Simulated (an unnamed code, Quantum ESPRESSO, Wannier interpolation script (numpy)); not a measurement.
# 1 ML Cr on Ta(001), 1 substrate layers: intrinsic Hall effects

Aim: the intrinsic anomalous Hall and Nernst conductivities of 1 ML Cr on Ta(001), 1 substrate layers, and how far they are converged.

Calculated with the unnamed code; PBE with U = 8 eV on Cr, plane waves, spinors with spin–orbit coupling; Wannier interpolation.

### Step 1. The structure

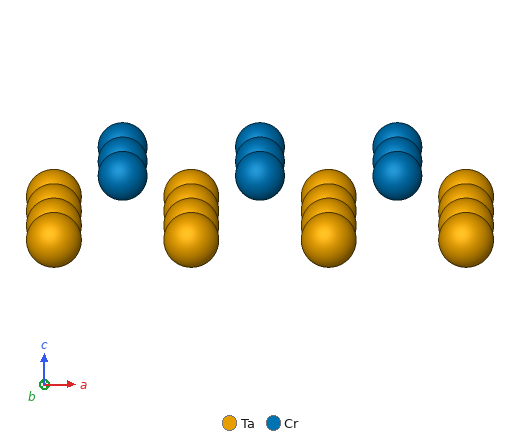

The starting structure, seen nearly edge on (tantalum orange, chromium blue). 3×3×1 cells are drawn. Some periodic images of atoms are drawn too.

The cell holds 2 atoms: 1 Ta and 1 Cr. Cell: a = 3.303 Å, b = 3.303 Å, c = 15.375 Å, α = 90.0°, β = 90.0°, γ = 90.0°. pseudomorphic film on a typed substrate lattice, hard-sphere layer spacings, unrelaxed, 14 A of vacuum. Vacuum lies along c.

 

### Step 2. SCF on spinors

Without spin–orbit coupling the anomalous Hall conductivity of a collinear magnet vanishes, so the run uses two-component states. It also sets the energy scale for the windows of the Wannier step. With the coupling on, the direction of the moments lowers the symmetry and decides which components may be finite. A path through the zone is solved too, as a test for the model.

Starting order: parallel moments, majority spin along (0.00, 0.00, 1.00).

Input file input.yaml:

```yaml
crystal:
  lattice:
    - [3.30256, 0.0, 0.0]
    - [0.0, 3.30256, 0.0]
    - [0.0, 0.0, 15.375108]
  atoms:
    - { symbol: Ta, position: [0.0, 0.0, 0.455281] }
    - { symbol: Cr, position: [0.5, 0.5, 0.544719], spin: 2.5, spin_axis: [0.0, 0.0, 1.0] }
kpoints:
  mp_grid: { grid: [6, 6, 1], shift: [0.5, 0.5, 0.0] }
  band_path:
    path: [[0.0, 0.0, 0.0], [0.0, 0.5, 0.0], [0.5, 0.5, 0.0], [0.0, 0.0, 0.0]]
    npoints: 15
scf:
  occupations: { method: fermi_dirac, width: 0.05 }
  n_extra_bands: 27
  max_iter: 120
  mixing: { preconditioner: kerker }
hamiltonian:
  xc: pbe
  pseudopotentials: { kind: nc_fr }
  hubbard: { sites: [{ species: Cr, l: d, u_eff: 8.0 }], double_counting: fll }
magnetization:
  noncollinear: true
  spin_orbit: true
basis:
  ecutwfc: 1020.0
output:
  write_bands: true
  eigenvalues: true
checkpoint:
  write: ck
```

Command:

```console
> dft run input.yaml --threads 2 --pin off --max-ram 6144MiB --backend cpu --events-out ev --progress --plain --runs-dir out
```

Numbers of over 12 decimals in the logs are rounded to 6 here.

What it wrote:

```text
Warning: basis.ecutwfc = 1020 eV is below the records' recommended 1278.935154 eV, and the density's cutoff is lower with it unless basis.ecutrho_ratio is high enough to keep the records' density cutoff: compare with a run at a higher cutoff
scf.n_extra_bands = 27 over 27 filled bands (N_el = 27.0): the run solves 54 bands
Engine: dft, aarch64-unknown-linux-gnu
Pseudopotentials: kind: nc_fr
Pseudopotential: Ta, nc_fr, valence charge 13, recommended cutoff 789.130201 eV (normal), Ta.nc_fr.paw (PseudoDojo's, or run here from an input of PseudoDojo's: the run reads no file of this project's for it)
Pseudopotential: Cr, nc_fr, valence charge 14, recommended cutoff 1278.935154 eV (normal), Cr.nc_fr.paw (PseudoDojo's, or run here from an input of PseudoDojo's: the run reads no file of this project's for it)
Functional definition: PBE
  parameter kappa = 0.804
  parameter beta = 0.066725
  exchange = pbe_x(kappa = kappa, mu = beta*pi^2/3)
  correlation = pbe_c(beta = beta)
Crystal: 2 atoms, lattice volume = 167.695 Å³
Basis set: ecut = 1020 eV, 12409 PW (Γ)
Bands: 54, of which v1, the nominal top of the filled ones, is band 27 counted from 1 (26 counted from 0)
Symmetry: 4 space group operations + 4 with time reversal
Magnetic group: BNS 99.167 (UNI 827), of the structure as read, at distance tolerance 5.5e-5 Å
k-points: 6 of 36 (time reversal used)
Projection manifold: j_resolved (fully-relativistic pseudo-atomic orbitals)
Non-local potential: Ta, projectors of the file, l = 0: 2, l = 1: 4, l = 2: 4, l = 3: 4
Non-local potential: Cr, projectors of the file, l = 0: 2, l = 1: 4, l = 2: 4
Initial density: superposition of atomic densities (neutral atoms: chi_scale 0, normalization atom)
Starting moments: Σ|m| = 2.5 μB on 1 of 2 sites
Initial wavefunctions: pseudopotential atomic-orbital guess
Functional: x = pbe(κ = 0.804, μ = 0.219515), c = pbe(β = 0.066725)
spin=Noncollinear: Kerker preconditioning applied to the charge; magnetization (m_x, m_y, m_z) channels mix plain (no charge-response kernel on spin).
SCF iter   1: F=—  HF=-4188.470900 eV  |F-HF|=—  |Δ(HF+E_count)|=         —  Δρ=5.03e-2  dr2=7.38e0  dr2_m=6.55e-1  ethr=3.10e-3  |M|=2.93e0 ∫|m|=3.98e0 μB  |m|>n=1.3e-1 m-floor=1.3e-1 τ_xc=0.0e0 mc-row=1.3e-1  β_m=1.00  ⟨swp⟩=9.2  Hψ=2106  notcnv=0  defer=77
SCF iter   2: F=—  HF=-4188.843521 eV  |F-HF|=—  |Δ(HF+E_count)|=   3.73e-1  Δρ=4.18e-2  dr2=2.88e0  dr2_m=6.73e-1  ethr=3.10e-3  |M|=3.20e0 ∫|m|=5.21e0 μB  |m|>n=1.3e-2 m-floor=1.3e-2 τ_xc=3.8e-3 mc-row=1.3e-2 uncertified=26825  β_m=1.00  ⟨swp⟩=2.7  Hψ=612  notcnv=0  defer=106
SCF iter   3: F=—  HF=-4189.338458 eV  |F-HF|=—  |Δ(HF+E_count)|=   4.95e-1  Δρ=1.62e-2  dr2=1.65e0  dr2_m=3.89e-2  ethr=3.10e-3  |M|=3.08e0 ∫|m|=5.63e0 μB  |m|>n=1.9e-4 m-floor=1.9e-4 τ_xc=8.9e-3 mc-row=1.9e-4 uncertified=21291  β_m=1.00  ⟨swp⟩=2.2  Hψ=419  notcnv=0  defer=107
SCF iter   4: F=—  HF=-4189.462075 eV  |F-HF|=—  |Δ(HF+E_count)|=   1.24e-1  Δρ=1.42e-2  dr2=6.11e-1  dr2_m=6.02e-2  ethr=3.10e-3  |M|=2.62e0 ∫|m|=5.90e0 μB  |m|>n=0.0e0 m-floor=0.0e0 τ_xc=3.5e-2 mc-row=0.0e0 uncertified=5433  β_m=0.30  ⟨swp⟩=3.2  Hψ=438  notcnv=0  defer=108
SCF iter   5: F=—  HF=-4189.548799 eV  |F-HF|=—  |Δ(HF+E_count)|=   8.67e-2  Δρ=6.63e-3  dr2=8.44e-2  dr2_m=1.82e-2  ethr=2.26e-3  |M|=2.86e0 ∫|m|=6.04e0 μB  |m|>n=0.0e0 m-floor=0.0e0 τ_xc=3.7e-2 mc-row=0.0e0 uncertified=370  β_m=1.00  ⟨swp⟩=2.0  Hψ=388  notcnv=0  defer=108
SCF iter   6: F=—  HF=-4189.683979 eV  |F-HF|=—  |Δ(HF+E_count)|=   1.35e-1  Δρ=7.08e-3  dr2=1.53e-1  dr2_m=8.38e-3  ethr=3.13e-4  |M|=2.82e0 ∫|m|=6.21e0 μB  |m|>n=0.0e0 m-floor=0.0e0 τ_xc=5.4e-2 mc-row=0.0e0 uncertified=19  β_m=1.00  ⟨swp⟩=2.7  Hψ=368  notcnv=0  defer=110
SCF iter   7: F=—  HF=-4189.713009 eV  |F-HF|=—  |Δ(HF+E_count)|=   2.90e-2  Δρ=3.53e-3  dr2=4.48e-2  dr2_m=5.12e-3  ethr=3.13e-4  |M|=2.67e0 ∫|m|=6.28e0 μB  |m|>n=0.0e0 m-floor=0.0e0 τ_xc=7.8e-2 mc-row=0.0e0 uncertified=4  β_m=0.30  ⟨swp⟩=3.0  Hψ=496  notcnv=0  defer=109
SCF iter   8: F=—  HF=-4189.734937 eV  |F-HF|=—  |Δ(HF+E_count)|=   2.19e-2  Δρ=2.94e-3  dr2=2.89e-2  dr2_m=3.58e-3  ethr=1.66e-4  |M|=2.65e0 ∫|m|=6.31e0 μB  |m|>n=0.0e0 m-floor=0.0e0 τ_xc=7.3e-2 mc-row=0.0e0  β_m=0.30  ⟨swp⟩=2.0  Hψ=287  notcnv=0  defer=109
Mixer restart at iter 8: flushing history
spin-set hold released at iteration 8 (site moments contracting): the magnetisation degrees of freedom join the quasi-Newton model from the next iteration; the mixer history was flushed
SCF iter   9: F=—  HF=-4189.750509 eV  |F-HF|=—  |Δ(HF+E_count)|=   1.56e-2  Δρ=2.08e-3  dr2=2.48e-2  dr2_m=1.84e-3  ethr=1.07e-4  |M|=2.64e0 ∫|m|=6.34e0 μB  |m|>n=0.0e0 m-floor=0.0e0 τ_xc=6.8e-2 mc-row=0.0e0  β_m=0.65  ⟨swp⟩=1.3  Hψ=226  notcnv=0  defer=109
[...]
SCF iter  23: F=—  HF=-4189.774653 eV  |F-HF|=—  |Δ(HF+E_count)|=   8.35e-6  Δρ=2.43e-6  dr2=1.75e-7  dr2_m=1.75e-9  ethr=8.71e-10  |M|=2.62e0 ∫|m|=6.44e0 μB  |m|>n=1.2e-1 m-floor=1.2e-1 τ_xc=8.5e-2 mc-row=1.2e-1 uncertified=48  β_m=1.00  ⟨swp⟩=3.0  Hψ=365  notcnv=0  defer=109
SCF iter  24: F=—  HF=-4189.774658 eV  |F-HF|=—  |Δ(HF+E_count)|=   5.15e-6  Δρ=5.51e-6  dr2=2.64e-7  dr2_m=1.01e-8  ethr=6.49e-10  |M|=2.62e0 ∫|m|=6.44e0 μB  |m|>n=1.2e-1 m-floor=1.2e-1 τ_xc=8.5e-2 mc-row=1.2e-1 uncertified=94  β_m=0.84  ⟨swp⟩=3.0  Hψ=342  notcnv=0  defer=109
SCF iter  25: F=—  HF=-4189.774660 eV  |F-HF|=—  |Δ(HF+E_count)|=   2.02e-6  Δρ=1.62e-6  dr2=1.14e-7  dr2_m=6.40e-10  ethr=6.49e-10  |M|=2.62e0 ∫|m|=6.44e0 μB  |m|>n=9.3e-2 m-floor=9.3e-2 τ_xc=8.5e-2 mc-row=9.3e-2 uncertified=191  β_m=0.92  ⟨swp⟩=2.8  Hψ=305  notcnv=0  defer=109
iter 26 met the thresholds in force, and the SCF goes on: an eigenvalue changes by 32.44 meV, over its tolerance of 10.00 meV (output.eigenvalues, Limitations)
SCF iter  26: F=-4189.774662 eV  HF=-4189.774661 eV  |F-HF|=6.96e-7  |Δ(HF+E_count)|=   8.62e-7  Δρ=2.24e-6  dr2=6.71e-8  dr2_m=1.47e-9  ethr=3.70e-10  |M|=2.62e0 ∫|m|=6.44e0 μB  |m|>n=1.5e-3 m-floor=1.5e-3 τ_xc=8.5e-2 mc-row=1.5e-3 uncertified=7237  β_m=0.93  ⟨swp⟩=19.0  Hψ=2368  notcnv=0
iter 27 met the thresholds in force, and the SCF goes on: an eigenvalue changes by 22.39 meV, over its tolerance of 0.50 meV (output.eigenvalues, Limitations)
SCF iter  27: F=-4189.774662 eV  HF=-4189.774662 eV  |F-HF|=3.33e-7  |Δ(HF+E_count)|=   3.96e-7  Δρ=9.22e-7  dr2=1.97e-8  dr2_m=5.20e-10  ethr=2.49e-10  |M|=2.62e0 ∫|m|=6.44e0 μB  |m|>n=1.5e-3 m-floor=1.5e-3 τ_xc=8.5e-2 mc-row=1.5e-3 uncertified=7337  β_m=1.00  ⟨swp⟩=7.2  Hψ=1207  notcnv=0
Mixer restart at iter 27: flushing history
SCF iter  28: F=-4189.774661 eV  HF=-4189.774662 eV  |F-HF|=5.64e-7  |Δ(HF+E_count)|=   4.12e-7  Δρ=6.37e-6  dr2=6.09e-7  dr2_m=9.42e-9  ethr=7.30e-11  |M|=2.62e0 ∫|m|=6.44e0 μB  |m|>n=1.5e-3 m-floor=1.6e-3 τ_xc=8.5e-2 mc-row=1.6e-3 uncertified=7313  β_m=1.00  ⟨swp⟩=3.2  Hψ=395  notcnv=0  κ⁻¹=1.0e0(r=1)
SCF iter  29: F=-4189.774662 eV  HF=-4189.774662 eV  |F-HF|=1.02e-8  |Δ(HF+E_count)|=   6.28e-8  Δρ=1.79e-6  dr2=1.16e-8  dr2_m=1.05e-9  ethr=7.30e-11  |M|=2.62e0 ∫|m|=6.44e0 μB  |m|>n=1.5e-3 m-floor=1.6e-3 τ_xc=8.5e-2 mc-row=1.6e-3 uncertified=7305  ⟨swp⟩=7.8  Hψ=1417  notcnv=0
SCF 1 converged in 29 iterations: F = -4189.774662 eV  dr2 = 1.16e-8
NSCF: frozen V_eff on 46 k-points
SCF converged after 29 iterations
an eigenvalue changed by more than its tolerance at an iteration that met the thresholds in force, so the SCF went on 2 times, its first undamped step at iteration 27: the last check found none over its tolerance
Magnetization: |M| = 2.6159 μB,  M = (+0.0000, -0.0000, +2.6159) μB
Absolute magnetization: 6.4394 μB (∫|m|)
  site 0: m = (-0.0000, -0.0000, -1.0952) μB, |m| = 1.0952 μB  (R = 1.12 Å)
  site 1: m = (+0.0000, +0.0000, +4.0065) μB, |m| = 4.0065 μB  (R = 1.12 Å)
Free energy (F): -4189.774662 eV
Harris-Foulkes:  -4189.774662 eV  (|F-HF|=1.02e-8)
Internal energy: -4189.749901 eV  (E = F + TS)
E sigma→0 (E₀):  -4189.762281 eV
Entropy (-TS):   -0.024761 eV (-12.380 meV/atom)
Fermi energy:    0.041684 eV
--- Per-component energies (eV) ---
  E_band       = -762.367287
  E_kinetic    = 1540.836196
  E_local      = -13388.094475  (includes V_loc(G=0)·N_el)
  E_nonlocal   = -63.191350
  E_hartree    = 5904.171081
  E_xc         = -763.670879
  E_vxc        = -643.783026  (∫ρ·V_xc dr)
  E_hubbard    = 1.559774  (on-site DFT+U / exact-exchange correction)
  E_vhub       = -16.475438  (the Hubbard potential's part of the band-sum identity)
  E_ewald      = 2578.639753
  E_smearing   = -0.024761  (= −TS)
  E_closure    = 0.000000  (closes the sum)
  Σ components = -4189.774662   (vs F -4189.774662, Δ=0.00e0)
--- Hubbard shell moments (per corrected site; Tr N, ν in electrons; μ in μ_B) ---
  shell 0: Tr N=4.8988  μ_S=(-0.0000, -0.0000, +4.5903)  μ_L=(+0.0000, -0.0000, -0.0238)  μ=(+0.0000, -0.0000, +4.5665)  ν=0.0346 along (-0.000, -0.000, +1.000)
--- Band table (eV; the first three rows and the last of 6) ---
  k-point 0: bands = [... 23 lower, -2.1728, -1.4038, -0.6417, -0.3682, 0.2305, 0.9019, 1.0792, 1.4290, ... 23 higher]
  k-point 1: bands = [... 23 lower, -1.6822, -1.0865, -0.5998, 0.0635, 0.5594, 0.7788, 0.9166, 0.9940, ... 23 higher]
  k-point 2: bands = [... 23 lower, -1.6367, -0.8290, -0.4265, -0.1193, 0.5269, 0.6785, 0.8824, 1.2865, ... 23 higher]
  k-point 5: bands = [... 23 lower, -1.0344, -0.7804, -0.3722, -0.0552, 0.2579, 1.1506, 1.7039, 2.1110, ... 23 higher]
Occupation matrices written to <dir>
```

It took 2.4 min on 2 threads of Arm Neoverse V2, shared host; peak memory 2.6 GiB; 4.7 min of CPU time.

This step gave:

```yaml
fermi_energy: 0.04168 eV
magnetization: 2.616 μB
```

Spin moment about the atom, smooth weight 0.5 Å wide by atom:

```tsv
atom	x (μB)	y (μB)	z (μB)	size
Ta1	0.00	0.00	-0.93	0.93
Cr2	0.00	0.00	3.68	3.68
```

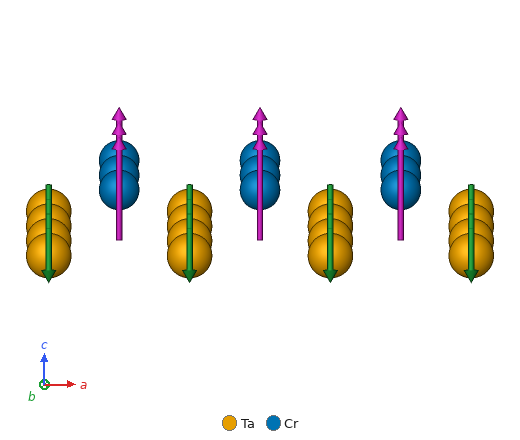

Spin moment about the atom, smooth weight 0.5 Å wide as arrows, the longest 3.68 μB. Each arrow also spans its atom, so small moments look longer than they are. The two directions have two colours. 3×3×1 cells are drawn. Some periodic images of atoms are drawn too.

The run ends ferrimagnetic, in the typed pattern.

The cutoff lies under the one recommended for these potentials, to save time; total energies need not be converged at it.

### Step 3. Overlaps and projections

Hall sums need up to millions of k-points, far too many to solve directly. Wannier functions carry the Hamiltonian from a coarse mesh to any point. States in the frozen window are kept exactly on the mesh, and the wide outer window gives the s and p orbitals states to project on.

Trial orbitals: Ta 6s, Ta 6p, Ta 5d, Cr 4s, Cr 4p and Cr 3d (36 spinor functions). The windows are counted from the Fermi energy of the run before: outer to 38.0 eV above it, frozen to 3.0 eV.

input.yaml, the sections that differ from step 2:

```yaml
kpoints:
  mp_grid: { grid: [6, 6, 1], shift: [0.5, 0.5, 0.0] }
checkpoint:
  read: ck
  post_process_only: true
output:
  wannier:
    kmesh: [4, 4, 1]
    projections:
      - { species: Ta, l: s, shell: 6 }
      - { species: Ta, l: p, shell: 6 }
      - { species: Ta, l: d, shell: 5 }
      - { species: Cr, l: s, shell: 4 }
      - { species: Cr, l: p, shell: 4 }
      - { species: Cr, l: d, shell: 3 }
    seedname: w
    disentanglement:
      window: [-5.95, 38.04]
      frozen_window: [-5.95, 3.04]
      conv_tol: 1.0e-07
      mix: 1.0
    minimise: true
    conv_tol: 1.0e-05
    max_iter: 1500
    write_tb: true
    ahc: { kmesh: [16, 16, 1], sigma_tolerance_s_per_cm: 25.0 }
# crystal, scf, hamiltonian, magnetization, basis: as in step 2
```

What it wrote:

```text
[...]
Ta: the file doesn't list 6p, so it is added from the neutral free atom
Cr: the file doesn't list 4p, so it is added from the neutral free atom
[...]
davidson cushion auto → off  (block headroom 27 ≥ Hubbard manifold empty extent 5; pin scf.eigensolver.cushion to override)
Crystal: 2 atoms, lattice volume = 167.695 Å³
Basis set: ecut = 1020 eV, 12409 PW (Γ)
Bands: 54, of which v1, the nominal top of the filled ones, is band 27 counted from 1 (26 counted from 0)
Symmetry: 4 space group operations + 4 with time reversal
[...]
k-points: 6 of 36 (time reversal used)
Projection manifold: j_resolved (fully-relativistic pseudo-atomic orbitals)
[...]
Stability of the state it starts from, as read at its close in the noncollinear treatment: not read negative (Ritz values of 1 − χ₀K, real part plus size of imaginary part, from 0.38 to 0.65, by the mixing steps under the symmetry group of the SCF that read it, where an eigenvalue check first deferred convergence)
Starting moments: Σ|m| = 2.5 μB on 1 of 2 sites; this step starts from the density that it was given
[...]
NSCF: frozen V_eff on 6 k-points
SCF 1: post-processed at a frozen density
[...]
WARN: eigensolver did not converge (k=3): 1 band(s) unlocked after 2 eigensolves, warm-restarted (20 sweeps on the last) at ethr=2.73e-12 eV (storage-precision floor; scheduled 1.00e-12 eV) (lowest unlocked band 53, counted from 0; max residual 3.75e-5 eV among the unlocked bands, 3.75e-5 eV over every band; other slots of this pass that fall short are told together in one closing line; warning suppressed until the next SCF loop or pass starts)
WARN: eigensolver did not converge in 4 slots of this pass, the one above among them; of largest residual over every band (k=6): 2 band(s) unlocked (lowest unlocked band 52, counted from 0; max residual 2.85e-2 eV among the unlocked bands, 2.85e-2 eV over every band); of lowest unlocked band (k=6): band 52
the Wannier pass solved 7 of the 16 points of its mesh, and has the states at the others by symmetry: states obtained by the crystal's operations at points that were solved too leave a residual of 2.93e-13 eV (read by the count's bands and the next), within 1.67e-5 eV
[...]
post-processed at a frozen density (a non-self-consistent diagonalisation pass)
Frozen density: held to its close (this run's Kohn–Sham map moves it by 1.008 times the closing residual that it is held to, a close tighter than 2.5e-8 e/Å³ being held as that figure; up to 4 times is held)
Magnetization: |M| = 2.6159 μB,  M = (+0.0000, -0.0000, +2.6159) μB
Absolute magnetization: 6.4394 μB (∫|m|)
  site 0: m = (-0.0000, +0.0000, -1.0952) μB, |m| = 1.0952 μB  (R = 1.12 Å)
  site 1: m = (+0.0000, +0.0000, +4.0065) μB, |m| = 4.0065 μB  (R = 1.12 Å)
Free energy (F): -4189.774662 eV
[...]
Internal energy: -4189.749901 eV  (E = F + TS)
E sigma→0 (E₀):  -4189.762281 eV
Entropy (-TS):   -0.024761 eV (-12.380 meV/atom)
Fermi energy:    0.041684 eV
[...]
--- Hubbard shell moments (per corrected site; Tr N, ν in electrons; μ in μ_B) ---
[...]
--- Band table (eV; the first three rows and the last of 6) ---
  k-point 0: bands = [... 23 lower, -2.1728, -1.4038, -0.6417, -0.3682, 0.2305, 0.9019, 1.0792, 1.4290, ... 23 higher]
  k-point 1: bands = [... 23 lower, -1.6822, -1.0865, -0.5998, 0.0635, 0.5594, 0.7788, 0.9166, 0.9940, ... 23 higher]
  k-point 2: bands = [... 23 lower, -1.6367, -0.8290, -0.4265, -0.1193, 0.5269, 0.6785, 0.8824, 1.2865, ... 23 higher]
  k-point 5: bands = [... 23 lower, -1.0344, -0.7804, -0.3722, -0.0552, 0.2579, 1.1506, 1.7039, 2.1110, ... 23 higher]
Wannier search: line search 1 of at most 1500: gauge-dependent spread (as the search counts it) 28.1809713 Å², largest recent change 1.5e1 Å² and fall left 7.1e-1 Å² against conv_tol 1.0e-5 Å², 0 stops escaped
[...]
WARN: <dir> 260 periodic images of 232 elements of H(R) lie 4.88e-4 to 1.95e-3 Å beyond their element's nearest image, near the 9.77e-4 Å window within which an element is shared among its images; whether they share it moves the interpolated H(k) by 3.3e-2 eV (Frobenius norm, root mean square over the Brillouin zone); at the model's own mesh points H(k) does not change
```

It took 9 min on 2 threads; peak memory 3.6 GiB; 18 min of CPU time.

Read from the output:

```
gauge-invariant spread                         : 32.49 Å²
total spread                                   : 38.41 Å²
line searches of the spread                    : 114
subspace iterations                            : 1458
mean miss of frozen states between mesh points : 0.01722 eV
```

w.ahc.toml

```text
mesh = [16, 16, 1]
sigma_tolerance_s_per_cm = 25.0
# the errors of sigma are of its sum over the zone: they say nothing of the Wannier model that is summed
dis_n_iter = 1458
dis_converged = true
minimise_n_iter = 114
minimise_converged = true
minimise_end = "settled"
b_vectors_match_mmn = true
fermi_source = "both-meshes"

[[fermi]]
fermi_ev = 0.0379
sigma_source = "wannier-interpolation"
sigma_s_per_cm = [2.2939, 0.9178, 262.4393]

[fermi.scan]
fermi_ev = 0.0379
bz_sum = "stratified"
sigma_s_per_cm = [2.2939, 0.9178, 262.4393]
sigma_error_s_per_cm = [0.9416, 0.5256, 4.2184]
stratified_sigma_s_per_cm = [2.2939, 0.9178, 262.4393]
stratified_standard_error_s_per_cm = [0.9416, 0.5256, 4.2184]
near_crossing_error_s_per_cm = 4.7849
filled_states_min_max = [10, 12]
cells_refined = 0

[fermi.scan.terms_ang2]
omega_bar = [0.0003, 0.0002, -0.0436]
d_a = [-0.0161, -0.0066, 0.0560]
d_d = [0.0000, 0.0000, -1.8204]
```

The run warns that some states missed the solver's threshold; the test on the path below shows whether that reached the model.

[end of part 1 of 2]

[Logs and program files are shortened in this print: banners, set-up blocks, solver, clock and traceback lines can be left out without a mark of their own.]

[Logs are printed without paths, hosts, clocks, repeated set-up lines and the standing remarks that a program may print on its own settings, such as how far it seeks lower states.]

[Hosts, paths, dates, database ids (printed as entryN), source tags and the programs' standing remarks are cut or masked in the printed files.]

[Where a cell is said to come from a database of computed structures, the database is the Materials Project.]

[Lattice constants of own cells that a recipe calls measured were typed without a cited source.]

[This study's Quantum ESPRESSO runs used version 7.5.]
